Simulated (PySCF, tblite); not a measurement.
**C5H8GeO2S2: geometry, infrared bands and NMR shifts**

What infrared bands and NMR shifts should C5H8GeO2S2 (`[CH3][GeH2][S]C(=C=S)CC(=O)O`) show?

Computed with tblite 0.8.0 and PySCF 2.14.0, with density-fitted response routines of our own, on a single molecule in the gas phase. Atoms are numbered from 0 throughout.

### 1 Starting geometry

18 atoms, charge 0, multiplicity 1; geometry from: force field or distance geometry start.

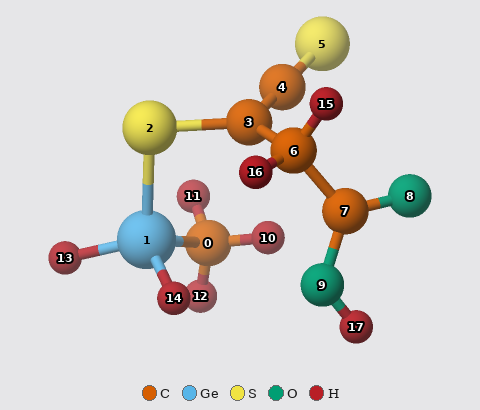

The starting geometry (carbon orange, germanium blue, sulfur yellow, oxygen teal, hydrogen red), atoms numbered.

### 2 Optimising the geometry with GFN2-xTB

Job settings and geometry (Å):

```
{"job": {"kind": "relax", "xc": "GFN2-xTB", "basis": "xTB"}, "charge": 0, "multiplicity": 1}
C      2.037400    -0.491100     0.913000
Ge     1.884100     0.083200    -0.951900
S      0.710300     1.950200    -1.108400
C     -0.648500     1.338800    -0.118700
C     -0.683500     1.635400     1.167600
S     -0.726700     2.007800     2.724300
C     -1.797000     0.614600    -0.756500
C     -1.919700    -0.774400    -0.208800
O     -2.615600    -0.998600     0.817000
O     -1.250300    -1.828200    -0.820800
H      1.029100    -0.809300     1.279600
H      2.395800     0.352400     1.532700
H      2.730800    -1.338300     0.996300
H      3.316500     0.335200    -1.501100
H      1.219800    -1.032300    -1.778400
H     -2.742400     1.176000    -0.563000
H     -1.640600     0.560300    -1.848000
H     -1.308400    -2.775300    -0.459900
```

Command:

```
OMP_NUM_THREADS=1 python probes_run.py task.json out
```

The driver reads the jobs from task.json and runs them one after another.

The log of the run:

```text
step      E/eV     max force
  0    -851.44997    4.732
  1    -851.65677    5.183
  2    -851.83568    1.003
  3    -851.88214    0.783
  4    -851.96056    1.083
  5    -851.97656    0.950
  6    -851.98968    0.373
  7    -852.00487    0.288
  8    -852.01155    0.261
  9    -852.01829    0.204
 10    -852.02256    0.160
 11    -852.02697    0.175
 12    -852.03141    0.196
 13    -852.03685    0.237
 14    -852.04253    0.214
 15    -852.04727    0.173
 16    -852.05014    0.112
 17    -852.05201    0.117
 18    -852.05393    0.106
 19    -852.05605    0.129
 20    -852.05803    0.134
 21    -852.05978    0.103
 22    -852.06141    0.123
 23    -852.06310    0.137
 24    -852.06488    0.142
 25    -852.06672    0.131
 26    -852.06877    0.146
 27    -852.07117    0.177
 28    -852.07356    0.151
 29    -852.07566    0.128
 30    -852.07771    0.121
 31    -852.08001    0.150
 32    -852.08282    0.157
 33    -852.08641    0.164
 34    -852.09089    0.181
 35    -852.09616    0.192
 36    -852.10153    0.226
 37    -852.10587    0.177
 38    -852.10888    0.160
 39    -852.11120    0.131
 40    -852.11170    0.345
 41    -852.11460    0.134
 42    -852.11601    0.090
 43    -852.11822    0.170
 44    -852.11965    0.145
 45    -852.12186    0.148
 46    -852.12377    0.097
 47    -852.12538    0.088
 48    -852.12660    0.122
 49    -852.12769    0.119
 50    -852.12900    0.091
 51    -852.13035    0.069
 52    -852.13158    0.079
 53    -852.13237    0.079
 54    -852.13329    0.071
 55    -852.13419    0.063
 56    -852.13511    0.057
 57    -852.13577    0.061
 58    -852.13625    0.052
 59    -852.13662    0.047
 60    -852.13693    0.043
 61    -852.13717    0.055
 62    -852.13738    0.041
 63    -852.13765    0.046
 64    -852.13804    0.065
 65    -852.13851    0.069
 66    -852.13899    0.053
 67    -852.13944    0.059
 68    -852.13999    0.071
 69    -852.14074    0.088
 70    -852.14161    0.093
 71    -852.14216    0.183
 72    -852.14283    0.058
 73    -852.14317    0.050
 74    -852.14368    0.051
 75    -852.14420    0.068
 76    -852.14486    0.076
 77    -852.14542    0.078
 78    -852.14584    0.063
 79    -852.14616    0.045
 80    -852.14644    0.056
 81    -852.14672    0.095
 82    -852.14700    0.044
 83    -852.14725    0.042
 84    -852.14745    0.030
 85    -852.14762    0.030
 86    -852.14782    0.034
 87    -852.14802    0.039
 88    -852.14826    0.045
 89    -852.14849    0.038
 90    -852.14866    0.038
 91    -852.14879    0.024
 92    -852.14890    0.026
 93    -852.14903    0.026
 94    -852.14918    0.023
 95    -852.14937    0.028
 96    -852.14962    0.035
 97    -852.14997    0.041
 98    -852.15033    0.053
 99    -852.15064    0.077
100    -852.15091    0.037
101    -852.15114    0.045
102    -852.15124    0.039
103    -852.15135    0.021
104    -852.15148    0.024
105    -852.15163    0.031
106    -852.15183    0.036
107    -852.15197    0.022
108    -852.15204    0.018
109    -852.15208    0.016
110    -852.15214    0.023
111    -852.15221    0.023
112    -852.15227    0.019
113    -852.15233    0.027
114    -852.15238    0.019
115    -852.15243    0.018
116    -852.15250    0.017
117    -852.15255    0.014
118    -852.15259    0.016
119    -852.15263    0.015
120    -852.15267    0.013
121    -852.15271    0.015
122    -852.15277    0.028
123    -852.15285    0.040
124    -852.15297    0.044
125    -852.15312    0.032
126    -852.15323    0.028
127    -852.15331    0.026
128    -852.15339    0.040
129    -852.15349    0.040
130    -852.15360    0.034
131    -852.15368    0.018
132    -852.15374    0.017
133    -852.15380    0.020
134    -852.15386    0.021
135    -852.15392    0.019
136    -852.15397    0.018
137    -852.15401    0.019
138    -852.15405    0.027
139    -852.15411    0.025
140    -852.15416    0.021
141    -852.15419    0.012
142    -852.15422    0.011
143    -852.15425    0.014
144    -852.15428    0.011
145    -852.15432    0.014
146    -852.15437    0.018
147    -852.15444    0.030
148    -852.15458    0.059
149    -852.15480    0.056
150    -852.15501    0.114
151    -852.15535    0.038
152    -852.15559    0.033
153    -852.15586    0.041
154    -852.15601    0.045
155    -852.15616    0.027
156    -852.15624    0.036
157    -852.15623    0.075
158    -852.15632    0.019
159    -852.15635    0.020
160    -852.15638    0.014
161    -852.15640    0.012
162    -852.15642    0.013
163    -852.15645    0.018
164    -852.15647    0.013
165    -852.15650    0.012
166    -852.15653    0.014
167    -852.15657    0.020
168    -852.15662    0.027
169    -852.15668    0.021
170    -852.15675    0.020
171    -852.15683    0.018
172    -852.15688    0.016
173    -852.15691    0.025
174    -852.15693    0.008
```

Along the way: (not every step is listed)

```
step  energy from step 0 (eV)  largest force (eV/Å)
   0                   0.0000                4.7318
   1                  -0.2068                5.1834
   2                  -0.3857                1.0032
   3                  -0.4322                0.7825
   4                  -0.5106                1.0826
   5                  -0.5266                0.9501
   6                  -0.5397                0.3732
   7                  -0.5549                0.2876
   8                  -0.5616                0.2610
  24                  -0.6149                0.1418
  40                  -0.6617                0.3455
  56                  -0.6851                0.0574
  72                  -0.6929                0.0581
  88                  -0.6983                0.0452
 104                  -0.7015                0.0238
 120                  -0.7027                0.0132
 136                  -0.7040                0.0181
 152                  -0.7056                0.0332
 168                  -0.7066                0.0273
 169                  -0.7067                0.0206
 170                  -0.7068                0.0199
 171                  -0.7069                0.0185
 172                  -0.7069                0.0164
 173                  -0.7069                0.0247
 174                  -0.7070                0.0076
```

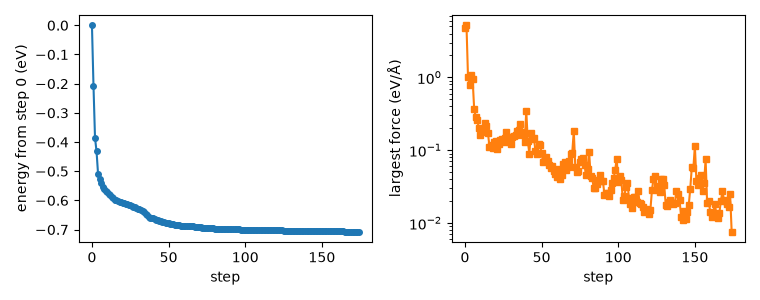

Energy and force, step by step.

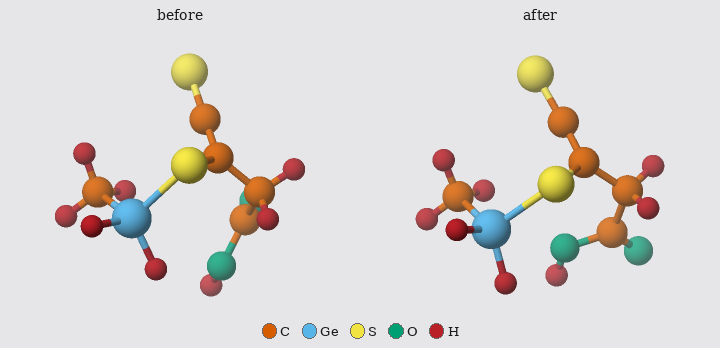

Before and after, at one scale.

Distances of close pairs at the start and the end, largest changes first:

```
   bond  before (Å)  after (Å)  change (Å)
  C7–O8       1.260      1.198      -0.062
  C7–O9       1.390      1.341      -0.049
 O9–H17       1.015      0.970      -0.045
  C4–S5       1.601      1.559      -0.042
Ge1–H13       1.555      1.515      -0.040
 C0–H10       1.119      1.085      -0.034
Ge1–H14       1.539      1.513      -0.026
 C6–H15       1.116      1.092      -0.024
```

The end geometry stands in the next job.

### 3 Infrared spectrum with GFN2-xTB

Job settings and geometry (Å):

```
{"job": {"kind": "ir", "xc": "GFN2-xTB", "basis": "xTB"}, "charge": 0, "multiplicity": 1}
C      2.003461    -0.553058     1.015848
Ge     1.854178    -0.151174    -0.909009
S      0.523743     1.603756    -1.284203
C     -0.804044     1.324940    -0.100350
C     -0.541979     1.771969     1.091478
S     -0.113152     2.340064     2.478946
C     -2.058447     0.662360    -0.573905
C     -2.013212    -0.846447    -0.461141
O     -2.973189    -1.561777    -0.417151
O     -0.761205    -1.326741    -0.429360
H      1.035877    -0.764154     1.459160
H      2.437057     0.300891     1.529464
H      2.652461    -1.409544     1.165912
H      3.182459     0.333247    -1.452007
H      1.472292    -1.339345    -1.764528
H     -2.929664     1.017574    -0.019651
H     -2.206265     0.899727    -1.631531
H     -0.769130    -2.295970    -0.382943
```

The log of the run:

```text
mode    cm-1     km/mol
  1      21.5      4.93
  2      36.2      0.52
  3      53.0      0.61
  4      80.2      0.77
  5     100.1      3.18
  6     114.1      4.29
  7     124.0      1.03
  8     127.3      0.79
  9     178.1      4.62
 10     240.6      0.65
 11     261.1      0.11
 12     348.2     21.41
 13     372.8      9.61
 14     415.2      1.43
 15     441.5     14.65
 16     463.8     28.71
 17     497.6      8.11
 18     555.9     18.19
 19     574.1     10.05
 20     579.7     31.61
 21     632.8    178.42
 22     648.3     91.64
 23     672.4     58.11
 24     794.3    267.12
 25     816.4     86.95
 26     828.6     13.14
 27     861.6    192.31
 28     878.2     29.41
 29     966.3     21.87
 30    1114.5     94.39
 31    1127.4    170.43
 32    1158.9     18.99
 33    1223.1    105.91
 34    1265.2     11.43
 35    1316.3      3.05
 36    1402.2     16.82
 37    1449.3      1.14
 38    1449.9      2.27
 39    1799.3    642.77
 40    1869.9    511.51
 41    1873.0     83.11
 42    1932.5    455.18
 43    2957.6      0.92
 44    2984.3      3.40
 45    3019.8     15.56
 46    3034.8     10.50
 47    3039.0     26.79
 48    3438.8     50.84
```

The strongest bands and the atoms that carry them (share of the mass-weighted mode):

```
cm⁻¹  km/mol                                  atoms
 633   178.4                     H13 55 %, H14 24 %
 794   267.1  H12 42 %, H11 16 %, C0 15 %, H10 11 %
 862   192.3                     H14 42 %, H13 40 %
1127   170.4             H17 31 %, O9 22 %, C3 10 %
1223   105.9                      C7 52 %, H17 31 %
1799   642.8                       C7 62 %, O8 36 %
1870   511.5                       C4 56 %, C3 29 %
1932   455.2                     H13 65 %, H14 33 %
```

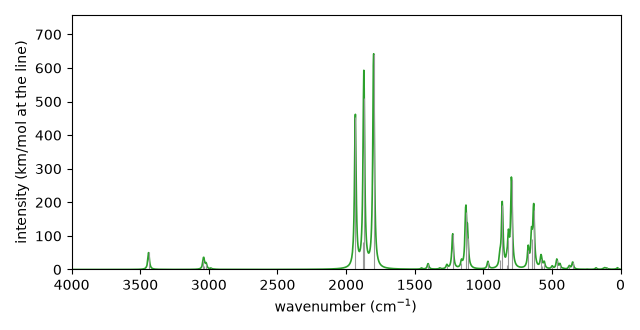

The infrared spectrum from these modes, unscaled. Lines are broadened to a width of 14 cm⁻¹ (Lorentzian).

### 4 NMR shieldings: PBE0/pcSseg-1

Settings changed since step 3:

```diff
@@ -1,2 +1,2 @@
-{"job": {"kind": "ir", "xc": "GFN2-xTB", "basis": "xTB"}, "charge": 0, "multiplicity": 1}
+{"job": {"kind": "nmr", "xc": "PBE0", "basis": "pcSseg-1"}, "charge": 0, "multiplicity": 1}
 C      2.003461    -0.553058     1.015848
```

Level: GIAO PBE0/pcSseg-1 NMR shielding, non-relativistic, gas phase.

The log of the run:

```text
coarse grid: 76088 points
cycle   1  E = -3217.7423705172  dE =  9.191e-01  |g| = 1.267e+00  |ddm| = 4.353e+00
cycle   2  E = -3217.3650539634  dE =  3.773e-01  |g| = 1.882e+00  |ddm| = 2.139e+00
cycle   3  E = -3217.9182194518  dE = -5.532e-01  |g| = 4.449e-01  |ddm| = 1.647e+00
cycle   4  E = -3217.9521852719  dE = -3.397e-02  |g| = 1.221e-01  |ddm| = 4.222e-01
cycle   5  E = -3217.9544224859  dE = -2.237e-03  |g| = 5.198e-02  |ddm| = 1.670e-01
cycle   6  E = -3217.9550183067  dE = -5.958e-04  |g| = 1.474e-02  |ddm| = 7.491e-02
cycle   7  E = -3217.9550716520  dE = -5.335e-05  |g| = 5.642e-03  |ddm| = 2.131e-02
cycle   8  E = -3217.9550784787  dE = -6.827e-06  |g| = 1.110e-03  |ddm| = 5.657e-03
final grid: 157968 points
cycle   9  E = -3217.9551711135  dE =  2.929e-07  |g| = 1.824e-03  |ddm| = 4.116e-03
cycle  10  E = -3217.9551691591  dE =  1.954e-06  |g| = 3.433e-03  |ddm| = 4.569e-03
cycle  11  E = -3217.9551718112  dE = -2.652e-06  |g| = 4.012e-04  |ddm| = 3.228e-03
cycle  12  E = -3217.9551718513  dE = -4.019e-08  |g| = 7.052e-05  |ddm| = 5.181e-04
cycle  13  E = -3217.9551718526  dE = -1.257e-09  |g| = 2.116e-05  |ddm| = 1.170e-04
cycle  14  E = -3217.9551718527  dE = -9.277e-11  |g| = 4.981e-06  |ddm| = 2.635e-05
converged SCF energy = -3217.9551718527

GIAO shielding tensors (ppm)
atom      isotropic    diamagn.    paramagn.     s11        s22        s33       span
  0 C      186.403     251.711     -65.307    180.172    185.121    193.917     13.745
  1 Ge    1383.706    2755.092   -1371.386   1203.853   1399.189   1548.077    344.224
  2 S      550.146    1057.054    -506.909    317.519    573.699    759.218    441.699
  3 C      105.944     260.983    -155.039     27.793    143.961    146.079    118.286
  4 C      -78.782     264.657    -343.439   -185.087    -64.714     13.454    198.541
  5 S      148.902    1058.460    -909.557   -279.470    148.629    577.549    857.019
  6 C      147.219     248.261    -101.042    139.793    141.360    160.505     20.712
  7 C       13.320     245.358    -232.038    -92.626     58.281     74.305    166.931
  8 O     -109.180     396.982    -506.162   -347.201   -238.307    257.968    605.169
  9 O      109.196     398.679    -289.483    -30.193    126.807    230.974    261.167
 10 H       30.587      33.274      -2.687     25.988     29.819     35.955      9.967
 11 H       30.894      30.232       0.662     26.020     28.331     38.330     12.310
 12 H       31.270      29.038       2.231     26.195     27.248     40.365     14.170
 13 H       26.870      28.645      -1.774     19.942     21.586     39.082     19.140
 14 H       26.410      29.671      -3.261     19.719     22.270     37.240     17.521
 15 H       27.982      28.529      -0.548     22.668     27.265     34.012     11.344
 16 H       28.710      28.014       0.696     24.123     27.933     34.072      9.949
 17 H       25.584      32.634      -7.050     21.841     22.646     32.266     10.425
```

Wall time 1.7 min (1 thread of Arm Neoverse V1, shared host); peak memory 1.2 GiB.

The references, computed at this level on geometries of the same kind, shield at (ppm): ¹H TMS 31.72, ¹³C TMS 186.9, ¹⁷O H2O 336.1, ³³S CS2 504, ⁷³Ge GeMe4 1331. Their shielding less the atom's gives the shift. The references are single molecules in the gas phase, so shifts against H2O, NH3, PH3, H3PO4 or CFCl3 are not on the usual liquid scales and can be off by tens of ppm. Atoms listed in one row are averaged.

```
        atoms                               environment  σ (ppm)  δ (ppm)
           C4                           cumulene carbon    -78.8    265.7
           C7                    carboxylic acid carbon     13.3    173.6
           C3           fully substituted alkene carbon    105.9     81.0
           C6                   sp3 CH2 α to a carbonyl    147.2     39.7
           C0                methyl carbon bonded to Ge    186.4      0.5
          H17       hydrogen on an acid hydroxyl oxygen    25.58     6.13
     H13, H14    hydrogen on a germanium bonded to C, S    26.64     5.08
     H15, H16    hydrogen on an sp3 CH2 α to a carbonyl    28.35     3.37
H10, H11, H12  hydrogen on a methyl carbon bonded to Ge    30.92     0.80
          Ge1             germanium bonded to C, S, 2 H     1384      -53
           S5                             thione sulfur      149      355
           S2                    sulfur bonded to C, Ge      550      -46
           O8                           carbonyl oxygen   -109.2    445.3
           O9                      acid hydroxyl oxygen    109.2    226.9
```

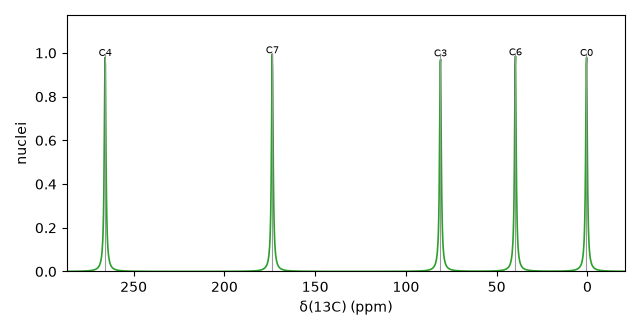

¹³C lines at the computed shifts, without couplings. Lines are broadened to a width of 1 ppm (Lorentzian).

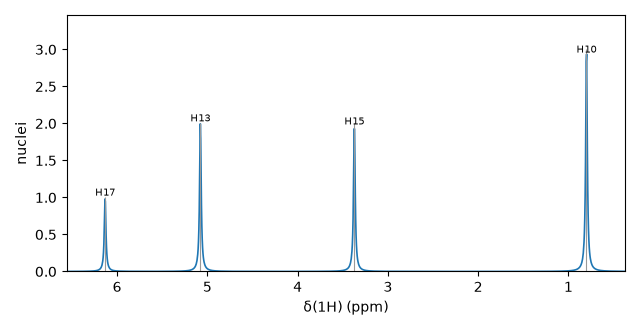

¹H lines at the computed shifts, without couplings. Lines are broadened to a width of 0.02 ppm (Lorentzian).

The run also stored atomic charges by several schemes (e):

```
atoms  Mulliken    IAO  Hirshfeld  ESP fit
   C0     -0.53  -0.67      -0.20    -0.71
  Ge1      0.32   0.60       0.31     0.62
   S2     -0.08  -0.09      -0.07    -0.30
   C3     -0.57  -0.20      -0.06     0.24
   C4      0.18  -0.08       0.02    -0.21
   S5      0.04   0.10      -0.01     0.04
   C6     -0.09  -0.31      -0.07    -0.32
   C7      0.46   0.54       0.22     0.76
   O8     -0.39  -0.45      -0.27    -0.56
   O9     -0.38  -0.47      -0.13    -0.55
```

ESP fit charges:

C0 -0.71; Ge1 0.62; S2 -0.30; C3 0.24; C4 -0.21; S5 0.04; C6 -0.32; C7 0.76; O8 -0.56; O9 -0.55; H10 0.17; H11 0.19; H12 0.20; H13 -0.11; H14 -0.14; H15 0.16; H16 0.12; H17 0.43

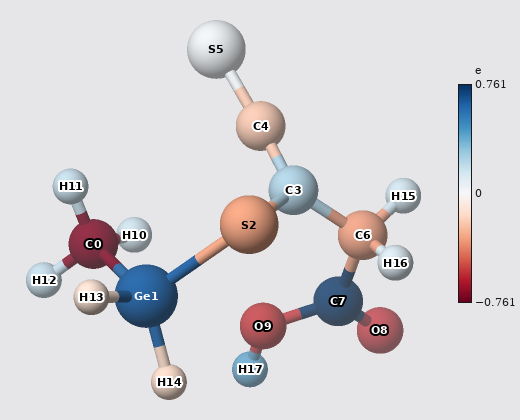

ESP fit charges, as colours on the atoms.

Mayer bond orders: C0–Ge1 1.01, Ge1–S2 0.92, S2–C3 1.12, C3–C4 1.57, C4–S5 1.96, C3–C6 1.03, C6–C7 0.97, C7–O8 1.99, C7–O9 1.11.

### 5 Summary of results

```
                                                              quantity                              value
                             strongest single infrared mode (GFN2-xTB)              1799 cm⁻¹, 643 km/mol
                                          zero-point energy (GFN2-xTB)                      71.7 kcal/mol
                                ¹³C shifts against TMS (PBE0/pcSseg-1)  265.7, 173.6, 81.0, 39.7, 0.5 ppm
¹H shifts against TMS (PBE0/pcSseg-1, means over atoms taken as alike)         6.13, 5.08, 3.37, 0.80 ppm
                             ⁷³Ge shifts against GeMe4 (PBE0/pcSseg-1)                            -53 ppm
                                ³³S shifts against CS2 (PBE0/pcSseg-1)                       355, -46 ppm
                                ¹⁷O shifts against H2O (PBE0/pcSseg-1)                   445.3, 226.9 ppm
```

What this shows: Relaxing lowered the energy by 0.707 eV in 174 steps; the close pair that moved most is C7–O8, from 1.260 to 1.198 Å. All 48 modes are real, so the xTB geometry is a minimum. The strongest single mode, at 1799 cm⁻¹, moves mainly C7 and O8. GFN2-xTB is a fitted tight-binding method: band positions and strengths are rough. Its intensities can rank the bands wrongly. At PBE0/pcSseg-1: Shielding is most anisotropic at S5 (span 857 ppm, paramagnetic term -910 ppm). Spin-orbit coupling is left out, which matters for shieldings and couplings at and beside the heavy atoms.
